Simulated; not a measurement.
CH$_{4}$O$_{2}$SSi: several calculations on one system

## 1. Relaxation

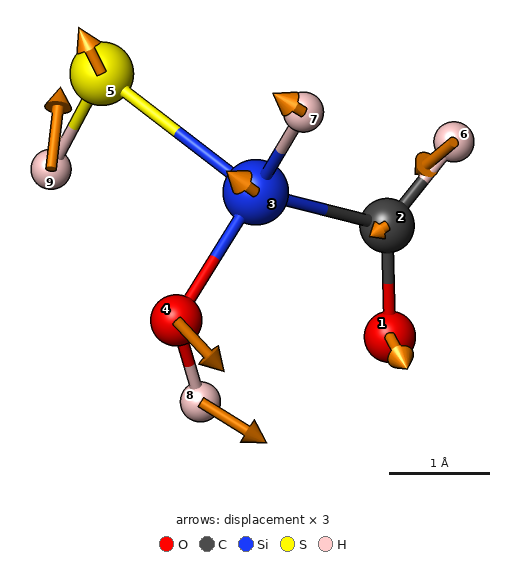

A relaxation of CH₄O₂SSi. The starting structure is drawn; orange arrows show the displacements, 3 times their true length. The two geometries are superimposed by the best rigid fit.

A ball-and-stick model, seen at a tilt.

The run was meant to prepare an end point of a later path (torsion) calculation, from a guessed geometry; whether the relaxed structure still is that end point isn't judged here.

Level of theory: RKS CAM-B3LYP-D4/6-31G. Settings: no spin polarisation; force threshold 0.015 eV/Å; at most 40 steps.

What did the optimiser do to the structure, and how much energy did it gain?

Answer. The atom that moves furthest after the best rigid fit is H9 (0.32 Å). Largest moves by element: H 0.32 Å, O 0.24 Å, S 0.18 Å, Si 0.15 Å, C 0.08 Å. Some distances before and after: C2–Si3 1.850 → 1.937 Å, Si3–O4 1.638 → 1.705 Å, Si3–S5 2.159 → 2.214 Å, O1–C2 1.199 → 1.237 Å. Bond angles that change, for instance: C2–Si3–O4 117.1° → 101.8°, O4–Si3–S5 103.8° → 115.4°, Si3–O4–H8 109.6° → 119.4°. Over 8 accepted moves (9 points after the start) the energy falls by 15.0 kcal/mol. The largest force component goes from 3.6 to 0.0095 eV/Å. The line search rejected the trial step at point 2 of the run, counted from 0.

## 2. Relaxation

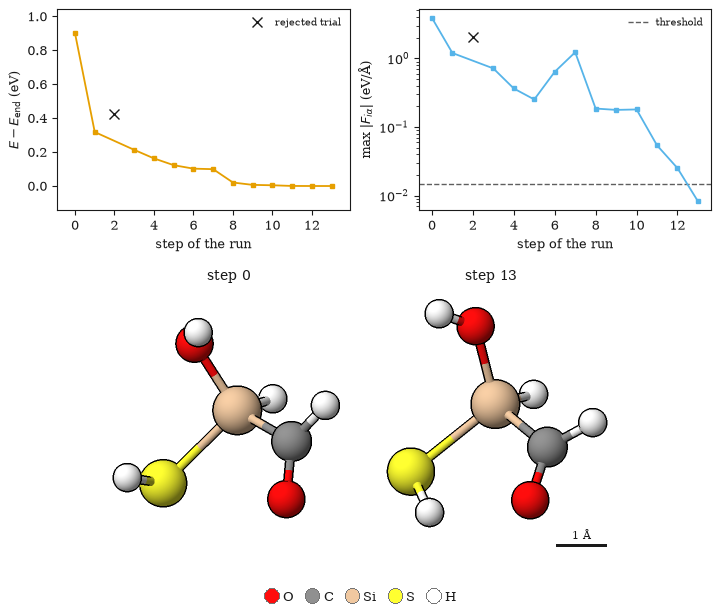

First and last geometry of a relaxation of CH₄O₂SSi, with the history of the run. The picture is a ball-and-stick view, seen at a tilt.

The run was meant to prepare an end point of a later path (torsion) calculation, from a guessed geometry; whether the relaxed structure still is that end point isn't judged here.

All numbers below come from an electronic-structure code, RKS CAM-B3LYP-D4/6-31G. Settings: no spin polarisation; force threshold 0.015 eV/Å; at most 40 steps.

**Did the run converge, and what did it change?**

It converged. Over 12 accepted moves (13 points after the start) the energy falls by 0.901 eV. The largest force component goes from 3.9 to 0.0083 eV/Å. The line search rejected the trial step at point 2 of the run, counted from 0. The largest move after the best rigid fit is that of an H atom, 1.08 Å. By element the largest moves are H 1.08 Å, O 0.54 Å, S 0.40 Å, C 0.17 Å, Si 0.16 Å. Among the contacts that change: C–Si 1.850 → 1.945 Å, O–Si 1.638 → 1.707 Å, S–Si 2.159 → 2.208 Å, H–O 1.005 → 0.967 Å. Bond angles that change, for instance: Si–O–H 109.6° → 126.5°, O–Si–S 103.8° → 115.2°, S–Si–H 104.9° → 113.0°. Among other motions, groups turn about O–Si by about 75°, S–Si by about 65°. The run took about 60 core-seconds on a shared host.

## 3. Path

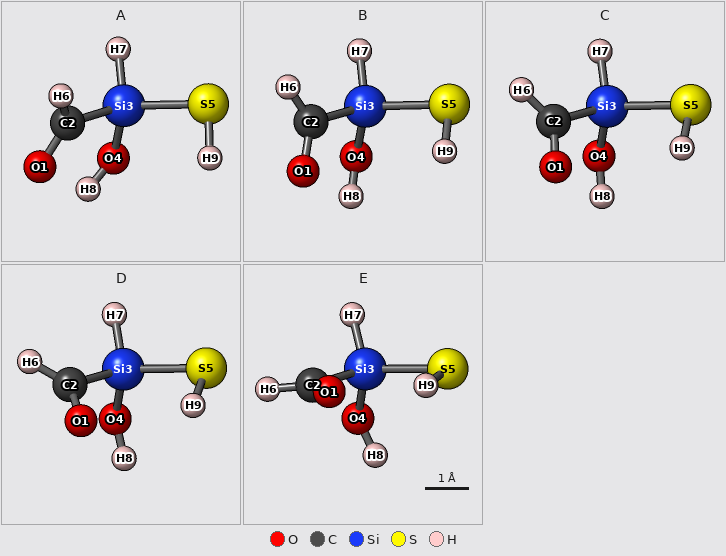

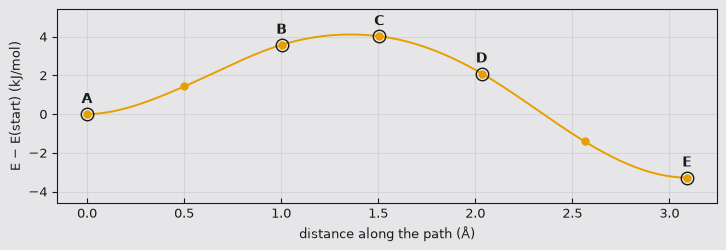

A search for the minimum-energy path of CH4O2SSi by the nudged elastic band. Images are numbered from 0 (start) to 6 (end). Frames A to E are images 0, 2, 3, 4, 6. Style: ball-and-stick. Shown from a free direction.

Method: RKS CAM-B3LYP-D4/6-31G. Settings: 5 movable images; climbing image; force threshold 0.05 eV/Å; iteration limit 60; starting path by image-dependent pair potential.

Question: What happens along the path, and what is the barrier?

Answer: The energy climbs by 4.0 kJ/mol to image 3 and then falls by 7.3 kJ/mol, so the end point sits at −3.3 kJ/mol. The motion is a rotation about the C2–Si3 bond by about 120°, with a turn of about 75° about Si3–O4, with a turn of about 55° about Si3–S5. No bond forms or breaks between the ends. Bond angles that change up to the highest image, for instance: Si3–O4–H8 119.4° → 126.9°, C2–Si3–O4 101.8° → 108.5°. The band converged in 6 iterations. The largest component of the band force went from 1.3 to 0.049 eV/Å. The climbing image converged on the top of the path. Its vibrational analysis gives one imaginary mode (66i cm⁻¹), as a transition state must have.

The run took about 2.3 core-minutes on a shared host.
